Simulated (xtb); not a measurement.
# Run report: CH4NSi, energy and gradient calculation

- system: CH4NSi, multiplicity 2, SMILES N=C[SiH2]
- method: GFN-FF (xtb 6.7.1)

The geometry comes from this level: GFN2-xTB.

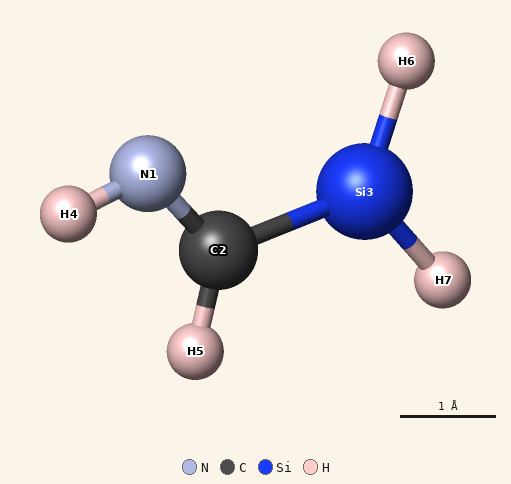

The structure as given in the input (ball-and-stick view, seen at a tilt; atoms are numbered from 1 in the order of the input). Bond lengths as drawn: C–H 1.10 Å, C–N 1.29 Å, C–Si 1.83 Å, H–N 1.02 Å and H–Si 1.45 Å.

**Summary**

```json
{"quantity": "outcome", "value": "converged"}
{"quantity": "total energy", "value": "−1.014849 hartree"}
{"quantity": "dispersion energy", "value": "−0.002424 hartree"}
{"quantity": "largest force", "value": "2.462 eV/Å"}
{"quantity": "dipole moment", "value": "1.42 D"}
{"quantity": "hardware", "value": "1 thread of Intel Xeon (Granite Rapids), 64 GiB of memory available, shared host"}
{"quantity": "peak memory", "value": "0.068 GiB"}
```

**Input file (struc.xyz)**
```
7
CH4NSi
N     -1.548860    -0.132150    -0.159430
C     -0.314040    -0.117140    -0.518110
Si     0.986230     0.201460     0.727650
H     -2.206780    -0.315210    -0.914920
H      0.010790    -0.289530    -1.556520
H      0.698950     0.439760     2.123830
H      2.373720     0.212800     0.297500
```

**File xcontrol**
```
$chrg 0
$spin 1
$end
```

Run as:
```bash
xtb struc.xyz --input xcontrol --grad --gff --parallel 1 > xtb.out 2> xtb.err
```

**Log**
```
* xtb version 6.7.1
   ID    Z sym.   atoms
    1    7 N      1
    2    6 C      2
    3   14 Si     3
    4    1 H      4-7

           -------------------------------------------------
          |                Calculation Setup                |
           -------------------------------------------------

          program call               : xtb struc.xyz --input xcontrol --grad --gff --parallel 1
          coordinate file            : struc.xyz
          omp threads                :                     1

          ==================== Thresholds ====================
          CN  :   150.00000
          rep :   500.00000
          disp:  2500.00000
          HB1 :   250.00000
          HB2 :   450.00000

          Pauling EN used:
          Z : 1  EN :  2.20
          Z : 6  EN :  2.55
          Z : 7  EN :  3.04
          Z :14  EN :  1.90
          electric field strengths (au): 0.000

           -------------------------------------------------
          |           Force Field Initialization            |
           -------------------------------------------------

          distances ...
          ----------------------------------------
          generating topology and atomic info file ...
          pair mat ...
          computing topology distances matrix with Floyd-Warshall algo ...
          making topology EEQ charges ...
          #fragments for EEQ constrain: 1
          ----------------------------------------
          generating topology and atomic info file ...
          pair mat ...
          computing topology distances matrix with Floyd-Warshall algo ...
          making topology EEQ charges ...
          #fragments for EEQ constrain: 1
          rings ...
          # BATM   16
          # H in HB   4

  atom   neighbors  erfCN metchar sp-hybrid imet pi  qest     coordinates
    1  N       2    1.96   0.00         2    0    1  -0.320   -2.926921   -0.249727   -0.301279
    2  C       3    2.78   0.00         2    0    1   0.024   -0.593450   -0.221363   -0.979086
    3  Si      3    2.80   0.06         2    0    0   0.059    1.863705    0.380704    1.375059
    4  H       1    0.98   0.00         0    0    0   0.158   -4.170210   -0.595661   -1.728948
    5  H       1    0.97   0.01         0    0    0   0.045    0.020390   -0.547132   -2.941397
    6  H       1    0.96   0.01         0    0    0   0.017    1.320824    0.831026    4.013457
    7  H       1    0.96   0.01         0    0    0   0.017    4.485681    0.402134    0.562194

          #atoms :   7
          #bonds :   6
          #angl  :   7
          #tors  :   7
          #nmol  :   1
          #optfrag :   1
           -------------------------------------------------
          |                   G F N - F F                   |
          |          A general generic force-field          |
          |                  Version 1.0.3                  |
           -------------------------------------------------
          Number of HB bonds (bound hydrogen)     54
          Number of HB bonds (unbound hydrogen)   18
          Number of XB bonds                      0

 E+G (total)                   0 d,  0 h,  0 min,  0.000 sec
 distance/D3 list               ...        0 min,  0.000 sec (  1.101%)
 non bonded repulsion           ...        0 min,  0.000 sec ( 15.065%)
 dCN                            ...        0 min,  0.000 sec (  4.096%)
 EEQ energy and q               ...        0 min,  0.000 sec ( 11.130%)
 D3                             ...        0 min,  0.000 sec ( 12.770%)
 EEQ gradient                   ...        0 min,  0.000 sec (  2.566%)
 bonds                          ...        0 min,  0.000 sec (  9.356%)
 bend and torsion               ...        0 min,  0.000 sec ( 11.876%)
 bonded ATM                     ...        0 min,  0.000 sec (  4.670%)
 HB/XB (incl list setup)        ...        0 min,  0.000 sec ( 20.838%)

         :::::::::::::::::::::::::::::::::::::::::::::::::::::
         ::                     SUMMARY                     ::
         :::::::::::::::::::::::::::::::::::::::::::::::::::::
         :: total energy              -1.014849494075 Eh    ::
         :: gradient norm              0.062648459017 Eh/a0 ::
         ::.................................................::
         :: bond energy               -1.030916910478 Eh    ::
         :: angle energy               0.000262707296 Eh    ::
         :: torsion energy             0.000000040051 Eh    ::
         :: repulsion energy           0.042863901854 Eh    ::
         :: electrostat energy        -0.024660457572 Eh    ::
         :: dispersion energy         -0.002423908420 Eh    ::
         :: HB energy                  0.000000000000 Eh    ::
         :: XB energy                  0.000000000000 Eh    ::
         :: bonded atm energy          0.000025133195 Eh    ::
         :: external energy            0.000000000000 Eh    ::
         :: add. restraining           0.000000000000 Eh    ::
         :: total charge               0.000000000000 e     ::
         :::::::::::::::::::::::::::::::::::::::::::::::::::::

           -------------------------------------------------
          |                Property Printout                |
           -------------------------------------------------

molecular dipole:
                 x           y           z       tot (Debye)
 q only:        0.523      -0.001      -0.195       1.419

           -------------------------------------------------
          | TOTAL ENERGY               -1.014849494075 Eh   |
          | GRADIENT NORM               0.062648459017 Eh/α |
           -------------------------------------------------
########################################################################
[WARNING] Runtime exception occurred
-1- gfnff_setup: Could not read topology file.
########################################################################

------------------------------------------------------------------------
------------------------------------------------------------------------
 total:
 *  cpu-time:     0 d,  0 h,  0 min,  0.002 sec
 * ratio c/w:     0.999 speedup
 SCF:
 *  cpu-time:     0 d,  0 h,  0 min,  0.000 sec
 * ratio c/w:     0.996 speedup
```
